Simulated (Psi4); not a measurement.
**SiN$_{2}$H$_{5}$: single-point calculation (part 1 of 2)**

The run: single-point calculation of SiN$_{2}$H$_{5}$, multiplicity 2, SMILES N[SiH]N. Method and program: PBE0/def2-TZVP, UKS, dispersion D4 (Psi4 1.11).

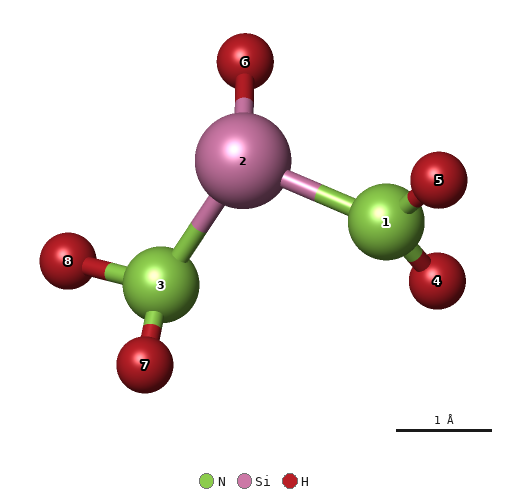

**Figure 1.** The structure (ball-and-stick view, seen at a tilt; atoms are numbered from 1 in the order of the input).

## The input (job.inp)
```
memory 1600 MB

molecule {
  0 2
  N
  Si 1 r2
  N 2 r3 1 a3
  H 1 r4 2 a4 3 d4
  H 1 r5 4 a5 2 d5
  H 2 r6 1 a6 5 d6
  H 3 r7 2 a7 6 d7
  H 3 r8 7 a8 2 d8

  r2 = 1.712841
  r3 = 1.72046
  a3 = 106.10273
  r4 = 1.008265
  a4 = 122.17987
  d4 = 43.63343
  r5 = 1.004655
  a5 = 112.76056
  d5 = -160.06737
  r6 = 1.504214
  a6 = 117.1628
  d6 = 86.90597
  r7 = 1.007932
  a7 = 120.16142
  d7 = -179.4117
  r8 = 1.3098
  a8 = 111.47268
  d8 = -147.47531
  symmetry c1
}

set reference uks

set reference uhf
set stability_analysis follow
set max_attempts 5
energy("scf/def2-TZVP")
set reference uks
set stability_analysis none
set guess read
set guess_mix false

e_tot = energy("pbe0-d4/def2-TZVP")
```

Launched with:
```bash
psi4 -n 1 job.inp job.out
```

## Output
```
Psi4 1.11 release

   => Loading Basis Set <=

    Name: DEF2-TZVP
    Role: ORBITAL
    Keyword: BASIS

         ---------------------------------------------------------
                                   SCF
                              UHF Reference
                        1 Threads,   1525 MiB Core
         ---------------------------------------------------------

  ==> Geometry <==

    Molecular point group: c1
    Full point group: C1

    Geometry (in Angstrom), charge = 0, multiplicity = 2:

       Center              X                  Y                   Z               Mass
    ------------   -----------------  -----------------  -----------------  -----------------
         N            0.019363996113     0.437349635385    -1.396681688353    14.003074004430
         SI           0.019363996113     0.437349635385     0.316159311647    27.976926534650
         N            0.019363996113    -1.215609733266     0.793346839972    14.003074004430
         H           -0.569501015667    -0.180297532538    -1.933662399442     1.007825032230
         H            0.337846162652     1.229096930615    -1.926810917049     1.007825032230
         H           -1.193499493307     1.003087280032     1.002863637582     1.007825032230
         H            0.747195858087    -1.835101238835     0.473318760193     1.007825032230
         H           -0.397680638757    -1.544064313124     1.990747107843     1.007825032230

  Running in c1 symmetry.

  Rotational constants: A =      0.74278  B =      0.23706  C =      0.18951 [cm^-1]
  Rotational constants: A =  22268.00055  B =   7107.02545  C =   5681.51551 [MHz]
  Nuclear repulsion =  109.754327491800737

  Charge       = 0
  Multiplicity = 2
  Electrons    = 33
  Nalpha       = 17
  Nbeta        = 16

  ==> Algorithm <==

  SCF Algorithm Type is DF.
  DIIS enabled.
  MOM disabled.
  Fractional occupation disabled.
  Guess Type is SAD.
  Energy threshold   = 1.00e-06
  Density threshold  = 1.00e-06
  Integral threshold = 1.00e-12

  ==> Primary Basis <==

  Basis Set: DEF2-TZVP
    Blend: DEF2-TZVP
    Number of shells: 55
    Number of basis functions: 129
    Number of Cartesian functions: 144
    Spherical Harmonics?: true
    Max angular momentum: 3

   => Loading Basis Set <=

    Name: (DEF2-TZVP AUX)
    Role: JKFIT
    Keyword: DF_BASIS_SCF

  ==> Integral Setup <==

  DFHelper Memory: AOs need 0.050 GiB; user supplied 1.118 GiB.
  SCF_SUBTYPE=INCORE selected. In-core MEM_DF algorithm will be used.
  Using in-core AOs.

  ==> MemDFJK: Density-Fitted J/K Matrices <==

    J tasked:                   Yes
    K tasked:                   Yes
    wK tasked:                   No
    Memory [MiB]:              1144
    Algorithm:                 Core
    Schwarz Cutoff:           1E-12
    Mask sparsity (%):       1.1658
    Fitting Condition:        1E-10

   => Auxiliary Basis Set <=

  Basis Set: (DEF2-TZVP AUX)
    Blend: DEF2-UNIVERSAL-JKFIT
    Number of shells: 118
    Number of basis functions: 372
    Number of Cartesian functions: 441
    Spherical Harmonics?: true
    Max angular momentum: 4

  Minimum eigenvalue in the overlap matrix is 1.7915106247E-03.
  Reciprocal condition number of the overlap matrix is 2.8453835310E-04.
    Using symmetric orthogonalization.

  ==> Pre-Iterations <==

  SCF Guess: Superposition of Atomic Densities via on-the-fly atomic UHF (no occupation information).

   -------------------------
    Irrep   Nso     Nmo
   -------------------------
     A        129     129
   -------------------------
    Total     129     129
   -------------------------

  ==> Iterations <==

                           Total Energy        Delta E     RMS |[F,P]|

   @DF-UHF iter SAD:  -399.82848109079686   -3.99828e+02   0.00000e+00
   @DF-UHF iter   1:  -400.56781011129112   -7.39329e-01   4.93849e-03 ADIIS/DIIS
   @DF-UHF iter   2:  -400.69931079238717   -1.31501e-01   3.07375e-03 ADIIS/DIIS
   @DF-UHF iter   3:  -400.76594296773266   -6.66322e-02   3.97892e-04 ADIIS/DIIS
   @DF-UHF iter   4:  -400.76881846147654   -2.87549e-03   1.37823e-04 ADIIS/DIIS
   @DF-UHF iter   5:  -400.76912189727415   -3.03436e-04   4.82623e-05 DIIS
   @DF-UHF iter   6:  -400.76917527216506   -5.33749e-05   1.98216e-05 DIIS
   @DF-UHF iter   7:  -400.76918674399855   -1.14718e-05   8.68183e-06 DIIS
   @DF-UHF iter   8:  -400.76919006742668   -3.32343e-06   4.28791e-06 DIIS
   @DF-UHF iter   9:  -400.76919108306288   -1.01564e-06   2.53932e-06 DIIS
   @DF-UHF iter  10:  -400.76919150909407   -4.26031e-07   1.63745e-06 DIIS
   @DF-UHF iter  11:  -400.76919175039421   -2.41300e-07   8.60467e-07 DIIS
  Energy and wave function converged.

    Wavefunction stable under totally symmetric rotations.
    Lowest totally symmetric eigenvalue: 0.110366
    Lowest UHF->UHF stability eigenvalues:
       A 0.110366

    Stability analysis over.

  ==> Post-Iterations <==

   @Spin Contamination Metric:   5.570217215E-03
   @S^2 Expected:                7.500000000E-01
   @S^2 Observed:                7.555702172E-01
   @S   Expected:                5.000000000E-01
   @S   Observed:                5.000000000E-01

    Orbital Energies [Eh]
    ---------------------

    Alpha Occupied:

       1A    -68.777120     2A    -15.559094     3A    -15.530116
       4A     -6.122982     5A     -4.235111     6A     -4.227015
       7A     -4.226497     8A     -1.137891     9A     -1.095253
      10A     -0.705955    11A     -0.658033    12A     -0.613649
      13A     -0.536500    14A     -0.515527    15A     -0.449132
      16A     -0.407392    17A     -0.295512

    Alpha Virtual:

      18A      0.112250    19A      0.132195    20A      0.166323
      21A      0.195840    22A      0.198400    23A      0.208940
      24A      0.233253    25A      0.301213    26A      0.350344
      27A      0.366305    28A      0.388999    29A      0.396274
      30A      0.430228    31A      0.453785    32A      0.468172
      33A      0.527777    34A      0.534656    35A      0.575196
      36A      0.581091    37A      0.609434    38A      0.640431
      39A      0.652371    40A      0.674495    41A      0.698334
      42A      0.717146    43A      0.743136    44A      0.781401
      45A      0.841709    46A      0.868110    47A      1.108027
      48A      1.122973    49A      1.147078    50A      1.196432
      51A      1.231191    52A      1.243265    53A      1.263498
      54A      1.277880    55A      1.322422    56A      1.382331
      57A      1.411710    58A      1.436436    59A      1.452594
      60A      1.528793    61A      1.540892    62A      1.569036
      63A      1.623291    64A      1.693544    65A      1.724556
      66A      1.765603    67A      1.785199    68A      1.803168
      69A      1.817783    70A      1.872385    71A      1.923550
      72A      1.975900    73A      1.994419    74A      2.048555
      75A      2.152683    76A      2.180363    77A      2.204301
      78A      2.215408    79A      2.292107    80A      2.319971
      81A      2.382125    82A      2.508595    83A      2.537490
      84A      2.574266    85A      2.619993    86A      2.701322
      87A      2.722218    88A      2.752553    89A      2.818383
      90A      2.849450    91A      2.870312    92A      2.957668
      93A      3.033813    94A      3.121648    95A      3.244099
      96A      3.357658    97A      3.534604    98A      3.587500
      99A      3.656178   100A      4.433192   101A      4.450011
     102A      4.497245   103A      4.521842   104A      4.611598
     105A      4.677715   106A      4.698291   107A      4.721635
     108A      4.760919   109A      4.830148   110A      4.931074
     111A      5.086919   112A      5.132415   113A      5.179834
     114A      5.265261   115A      5.287782   116A      5.291557
     117A      5.462787   118A      5.467158   119A      5.488140
     120A      5.557312   121A      5.726819   122A      5.955553
     123A      6.147267   124A      6.712862   125A      7.021457
     126A      7.298373   127A     11.894548   128A     32.994872
     129A     33.080004

    Beta Occupied:

       1A    -68.771544     2A    -15.554525     3A    -15.527821
       4A     -6.114743     5A     -4.223600     6A     -4.223447
       7A     -4.215474     8A     -1.130087     9A     -1.083342
      10A     -0.683206    11A     -0.650649    12A     -0.606683
      13A     -0.529460    14A     -0.492423    15A     -0.412868
      16A     -0.394467

    Beta Virtual:

      17A      0.085891    18A      0.118133    19A      0.143118
      20A      0.173843    21A      0.200744    22A      0.210695
      23A      0.224926    24A      0.249946    25A      0.326239
      26A      0.373961    27A      0.385841    28A      0.401991
      29A      0.421608    30A      0.442916    31A      0.459545
      32A      0.491191    33A      0.538141    34A      0.554312
      35A      0.580472    36A      0.599996    37A      0.619075
      38A      0.646969    39A      0.661499    40A      0.678592
      41A      0.705175    42A      0.726681    43A      0.747407
      44A      0.788461    45A      0.851463    46A      0.876660
      47A      1.121216    48A      1.130119    49A      1.162368
      50A      1.218286    51A      1.243962    52A      1.254816
      53A      1.281762    54A      1.290812    55A      1.338346
      56A      1.397215    57A      1.423304    58A      1.450217
      59A      1.472195    60A      1.538954    61A      1.547422
      62A      1.577902    63A      1.640428    64A      1.704221
      65A      1.732725    66A      1.773128    67A      1.790366
      68A      1.813344    69A      1.822826    70A      1.876751
      71A      1.926733    72A      1.983029    73A      1.997398
      74A      2.050788    75A      2.158341    76A      2.183923
      77A      2.207196    78A      2.221798    79A      2.296406
      80A      2.324452    81A      2.386902    82A      2.512881
      83A      2.541049    84A      2.580937    85A      2.626953
      86A      2.704921    87A      2.727588    88A      2.754354
      89A      2.819678    90A      2.852791    91A      2.872904
      92A      2.959184    93A      3.039476    94A      3.125411
      95A      3.247654    96A      3.360778    97A      3.537518
      98A      3.590337    99A      3.657690   100A      4.437243
     101A      4.454417   102A      4.500661   103A      4.526038
     104A      4.614834   105A      4.680098   106A      4.700709
     107A      4.723507   108A      4.763959   109A      4.833052
     110A      4.934994   111A      5.089729   112A      5.140549
     113A      5.184032   114A      5.270183   115A      5.290267
     116A      5.300260   117A      5.467112   118A      5.470780
     119A      5.490844   120A      5.560567   121A      5.728001
     122A      5.957316   123A      6.148396   124A      6.727806
     125A      7.028068   126A      7.301840   127A     11.903201
     128A     32.997299   129A     33.082298

    Final Occupation by Irrep:
              A
    DOCC [    16 ]
    SOCC [     1 ]
    NA   [    17 ]
    NB   [    16 ]

  @DF-UHF Final Energy:  -400.76919175039421

   => Energetics <=

    Nuclear Repulsion Energy =            109.7543274918007370
    One-Electron Energy =                -771.3399890290663734
    Two-Electron Energy =                 260.8164697868714370
    Total Energy =                       -400.7691917503942136

  UHF NO Occupations:
  HONO-2 :   15  A 1.9994379
  HONO-1 :   16  A 1.9982352
  HONO-0 :   17  A 1.0000000
  LUNO+0 :   18  A 0.0017648
  LUNO+1 :   19  A 0.0005621
  LUNO+2 :   20  A 0.0001795
  LUNO+3 :   21  A 0.0001503

Computation Completed

Properties will be evaluated at   0.000000,   0.000000,   0.000000 [a0]

Properties computed using the SCF density matrix

 Multipole Moments:

 ------------------------------------------------------------------------------------
     Multipole            Electronic (a.u.)      Nuclear  (a.u.)        Total (a.u.)
 ------------------------------------------------------------------------------------

 L = 1.  Multiply by 2.5417464519 to convert [e a0] to [Debye]
 Dipole X            :          1.0912327           -1.0080692            0.0831635
 Dipole Y            :          0.9659883           -1.2324882           -0.2664999
 Dipole Z            :          0.2209323           -0.3602902           -0.1393580
 Magnitude           :                                                    0.3120241

 ------------------------------------------------------------------------------------

	total time  =          4 seconds =       0.07 minutes

   => Loading Basis Set <=

    Name: DEF2-TZVP
    Role: ORBITAL
    Keyword: BASIS

   => PBE0-D4(BJ,EEQ)ATM: Empirical Dispersion <=

        a1 =       0.400856
        a2 =       5.029288
       alp =      16.000000
        s6 =       1.000000
        s8 =       1.200655
        s9 =       1.000000
        ga =       3.000000
        gc =       2.000000
        wf =       6.000000

         ---------------------------------------------------------
                                   SCF
                              UKS Reference
                        1 Threads,   1525 MiB Core
         ---------------------------------------------------------

  ==> Geometry <==
```

Timing: the Psi4 run behind this (8 atoms in its input) took 22 s (wall time) on one thread of Intel Xeon Platinum 8259CL (Skylake/Cascade Lake). The host was shared with other jobs, which can slow a run.
